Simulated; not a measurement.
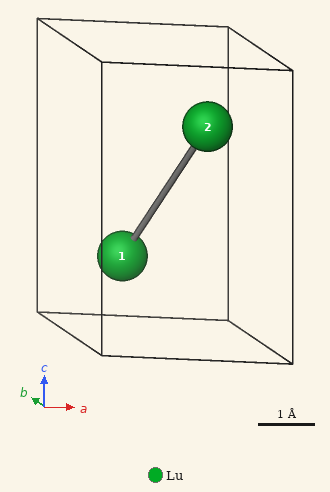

Figure 1. The structure as given in the input (ball-and-stick view of the cell of the calculation, seen slightly off an axis; atoms are numbered from 1 in the order of the input). Near neighbours in the crystal (not all of them lie inside the picture): Lu has 12 Lu at 3.40 to 3.51 Å.

**Single-point calculation of Lu**

- system: Lu (P6₃/mmc, 2 atoms in the cell)
- method: DFT, PBE, all-electron LAPW, scalar-relativistic, no spin polarisation

Figures and captions count atoms from 1; the log counts them from 0 in places.

Input file
```yaml
crystal:
  lattice:
    - [3.5076504294, 0.0, 0.0]
    - [-1.7538252147, 3.0377143795, 0.0]
    - [0.0, 0.0, 5.4626487786]
  atoms:
    - { symbol: Lu, position: [0.3333333333, 0.6666666667, 0.25] }
    - { symbol: Lu, position: [0.6666666667, 0.3333333333, 0.75] }
kpoints:
  mp_grid: { grid: [17, 17, 9] }
scf:
  occupations: { method: fermi_dirac, width: 0.05 }
hamiltonian:
  xc: pbe
  pseudopotentials: { kind: all_electron, lapw: { basis_error: 0.0005 } }
output:
  forces: true
  stress: true
  eigenvalues: true
```

Run on 1 thread of Intel Xeon @ 2.90GHz (Ice Lake), 192 GiB of memory available, shared host.

Launched with:
```bash
dft run input.yaml --threads 1 --pin off --max-ram 3072MiB --backend cpu --events-out ev --progress --plain --runs-dir out
```

What the program printed
```
LAPW: plane waves up to 7.093 Å⁻¹, error target 5.0e-4 eV per atom; small_component_spin mean_spin; Lu in spheres of 1.700 Å, 35 of its electrons in bands, Dirac shells [] (how accurate: hamiltonian.pseudopotentials.lapw.basis_error, Limitations)
Engine: dft, x86_64-unknown-linux-gnu
Pseudopotentials: kind: all_electron
Pseudopotential: Lu, LAPW, valence charge 35, lapw/all_electron/scalar/gaussian/Lu, Koelling and Harmon's equation, gaussian nucleus
Functional definition: PBE
  parameter kappa = 0.804
  parameter beta = 0.06672455060314922
  exchange = pbe_x(kappa = kappa, mu = beta*pi^2/3)
  correlation = pbe_c(beta = beta)
Crystal: 2 atoms, lattice volume = 58.206 Å³
Basis set: ecut = 191.70560556490025 eV, 325 PW (Γ), exchange–correlation at level 2
Bands: 42, of which v1, the nominal top of the filled ones, is band 35 counted from 1 (34 counted from 0)
Symmetry: 24 space group operations
Space group: P63/mmc (ITA 194), of the structure as read, at distance tolerance 3.9e-5 Å
k-points: 165 of 2601
Non-local potential: Lu, projectors of the file, none
Initial density: superposition of atomic densities (chi_scale 0.1, normalization cell)
Initial wavefunctions: plane waves of lowest kinetic energy (no species holds an atomic orbital)
Functional: x = pbe(κ = 0.804, μ = 0.2195149727645171), c = pbe(β = 0.06672455060314922)
iter 1 solved again at ethr=1.31e-4 eV; its pass at ethr=1.00e-1 eV (dr2=9.18e-2 eV) is discarded
SCF iter   1: F=—  HF=-792486.247135 eV  |F-HF|=—  |Δ(HF+E_count)|=         —  Δρ=1.25e-2  dr2=9.21e-2  ethr=1.31e-4  ⟨swp⟩=2.9  Hψ=43800  notcnv=0
preconditioner: auto → Kerker (q_TF=auto, 2.813 Å⁻¹)  [metal: Δε(μ)=0.019 eV  Ē_g=12.544 eV  σ=0.050 eV  W_gap=0.09  n_scr=22 (ndim 8)  ℏωp=33.0 eV  f_vac=0.000  D(μ)=3.33/eV (n_scr^D=34)]
SCF iter   2: F=—  HF=-792486.184504 eV  |F-HF|=—  |Δ(HF+E_count)|=   6.26e-2  Δρ=7.64e-3  dr2=3.92e-2  ethr=1.31e-4  ⟨swp⟩=2.0  Hψ=22297  notcnv=0
SCF iter   3: F=—  HF=-792486.131325 eV  |F-HF|=—  |Δ(HF+E_count)|=   5.32e-2  Δρ=6.94e-3  dr2=3.30e-2  ethr=5.60e-5  ⟨swp⟩=2.0  Hψ=21262  notcnv=0
SCF iter   4: F=—  HF=-792486.126208 eV  |F-HF|=—  |Δ(HF+E_count)|=   5.12e-3  Δρ=4.03e-3  dr2=1.25e-2  ethr=4.72e-5  ⟨swp⟩=2.0  Hψ=19698  notcnv=0
SCF iter   5: F=—  HF=-792486.126678 eV  |F-HF|=—  |Δ(HF+E_count)|=   4.71e-4  Δρ=1.22e-3  dr2=1.37e-3  ethr=1.79e-5  ⟨swp⟩=2.0  Hψ=21090  notcnv=0
iter 6 solved again at ethr=9.16e-8 eV; its pass at ethr=1.96e-6 eV (dr2=6.41e-5 eV) is discarded
SCF iter   6: F=—  HF=-792486.126839 eV  |F-HF|=—  |Δ(HF+E_count)|=   1.60e-4  Δρ=2.86e-4  dr2=6.41e-5  ethr=9.16e-8  ⟨swp⟩=2.0  Hψ=35558  notcnv=0
SCF iter   7: F=—  HF=-792486.126840 eV  |F-HF|=—  |Δ(HF+E_count)|=   1.10e-6  Δρ=7.59e-5  dr2=4.45e-6  ethr=9.15e-8  ⟨swp⟩=2.0  Hψ=21266  notcnv=0
SCF iter   8: F=—  HF=-792486.126840 eV  |F-HF|=—  |Δ(HF+E_count)|=   2.11e-7  Δρ=1.61e-5  dr2=1.98e-7  ethr=6.35e-9  ⟨swp⟩=2.1  Hψ=21281  notcnv=0
SCF iter   9: F=-792486.126840 eV  HF=-792486.126840 eV  |F-HF|=4.07e-9  |Δ(HF+E_count)|=   7.22e-9  Δρ=4.51e-6  dr2=1.70e-8  ethr=2.83e-10  ⟨swp⟩=2.2  Hψ=21306  notcnv=0
SCF 1 converged in 9 iterations: F = -792486.126840 eV  dr2 = 1.70e-8
```

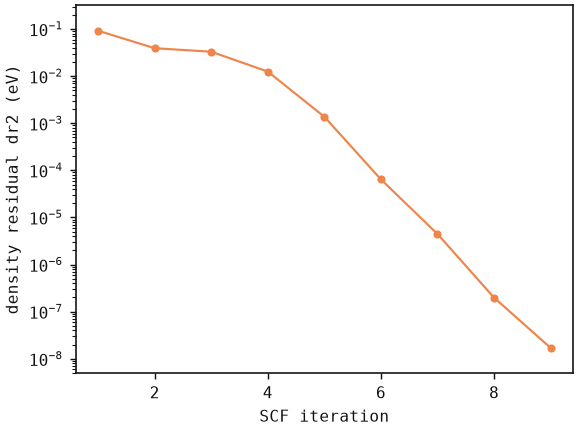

Figure 2. Convergence of the self-consistent field: density residual dr2 against the SCF iteration. The residual falls at every step.

```
SCF converged after 9 iterations
Free energy (F): -792486.126840 eV
Harris-Foulkes:  -792486.126840 eV  (|F-HF|=4.07e-9)
Internal energy: -792486.098926 eV  (E = F + TS)
E sigma→0 (E₀):  -792486.112883 eV
Entropy (-TS):   -0.027914 eV (-13.957 meV/atom)
Fermi energy:    15.003218 eV
--- Per-component energies (eV) ---
  E_band       = -3381.320429
  E_kinetic    = 879017.870148
  E_xc         = -16417.720217
  E_electrostatic = -1655086.248857  (all electrons and nuclei)
  E_smearing   = -0.027914  (= −TS)
  E_closure    = 0.000000  (closes the sum)
  E_atoms      = -792477.111285  (free atoms, spherical and without spin; not in F)
  Σ components = -792486.126840   (vs F -792486.126840, Δ=0.00e0)
  Basis errors (estimates in eV, not in F): energy 1.1e-4 per atom: plane waves 9.1e-5 (4.7e-5 summed), levels above the bands 1.5e-48, relativity 3.5e-8, radial functions 1.8e-5, core shells 2.7e-8; eigenvalues (radial functions only) 3.1e-7; not estimated: angular momenta, meshes, grids; target (lapw.basis_error) 5.0e-4; muffin-tin radii Lu 1.700 Å
--- Forces (eV/Å), atoms counted from 1 ---
  atom   1  Lu     0.00000000    -0.00000000     0.00000000
  atom   2  Lu    -0.00000000     0.00000000     0.00000000
  max |Σ_I F_I| component: 0.00e0 eV/Å
--- Stress (GPa, compression-positive) ---
       -0.011410       0.000000       0.000000
        0.000000      -0.011410       0.000000
        0.000000       0.000000       0.006260
  P = ⅓ Tr σ = -0.0055 GPa (-0.055 kbar)
--- Band table (eV; the first three rows and the last of 165) ---
  k-point 0: bands = ["-171.8955", "-171.8955", "-171.8944", "-171.8944", "-171.8944", "-171.8944", "-171.8868", "-171.8868", "-171.8868", "-171.8868", "-41.1487", "-41.1123", "-12.1195", "-11.6909", "-11.6909", "-11.6045", "-11.6045", "-11.5690", "8.9765", "10.0432", "10.0525", "10.0612", "10.0832", "10.0832", "10.0891", "10.0891", "10.1003", "10.1003", "10.1089", "10.1332", "10.1332", "10.1515", "10.1558", "12.6198", "15.6903", "17.1875", "17.1875", "17.6464", "17.9336", "17.9336", "18.4312", "18.4312"]
  k-point 1: bands = ["-171.8955", "-171.8955", "-171.8944", "-171.8944", "-171.8944", "-171.8944", "-171.8868", "-171.8868", "-171.8868", "-171.8868", "-41.1476", "-41.1134", "-12.1037", "-11.6883", "-11.6883", "-11.6071", "-11.6071", "-11.5866", "9.0691", "10.0399", "10.0578", "10.0591", "10.0755", "10.0755", "10.0955", "10.0955", "10.0989", "10.0989", "10.1083", "10.1365", "10.1365", "10.1516", "10.1557", "12.5059", "15.6582", "17.1266", "17.1266", "17.5471", "17.8449", "17.8449", "18.5984", "18.5984"]
  k-point 2: bands = ["-171.8955", "-171.8955", "-171.8944", "-171.8944", "-171.8944", "-171.8944", "-171.8868", "-171.8868", "-171.8868", "-171.8868", "-41.1444", "-41.1166", "-12.0582", "-11.6808", "-11.6808", "-11.6368", "-11.6147", "-11.6147", "9.3409", "10.0364", "10.0537", "10.0671", "10.0684", "10.0684", "10.0859", "10.0859", "10.1061", "10.1121", "10.1121", "10.1418", "10.1418", "10.1520", "10.1553", "12.1604", "15.6458", "17.0266", "17.0266", "17.2707", "17.6297", "17.6297", "19.0080", "19.0080"]
  k-point 164: bands = ["-171.8955", "-171.8955", "-171.8944", "-171.8944", "-171.8944", "-171.8944", "-171.8868", "-171.8868", "-171.8868", "-171.8868", "-41.1131", "-41.1126", "-12.0084", "-12.0042", "-11.8828", "-11.8523", "-11.6685", "-11.6636", "10.0748", "10.0750", "10.0793", "10.0824", "10.0841", "10.0890", "10.0935", "10.0946", "10.0995", "10.1078", "10.1099", "10.1105", "10.1325", "10.1326", "14.1419", "14.2313", "14.7185", "14.7470", "15.3560", "15.4432", "18.1771", "18.6298", "20.3160", "20.3437"]
```

Results in brief

- outcome: converged
- space group (tolerance 0.01 Å): P6₃/mmc (194)
- electrons in bands (core shells apart): 70
- free energy: −792486.1268 eV
- Fermi energy: 15.003 eV
- pressure: −0.01 GPa
- largest force (length of the vector): under 0.001 eV/Å
- wall time: 63 s
- peak memory: 0.72 GiB
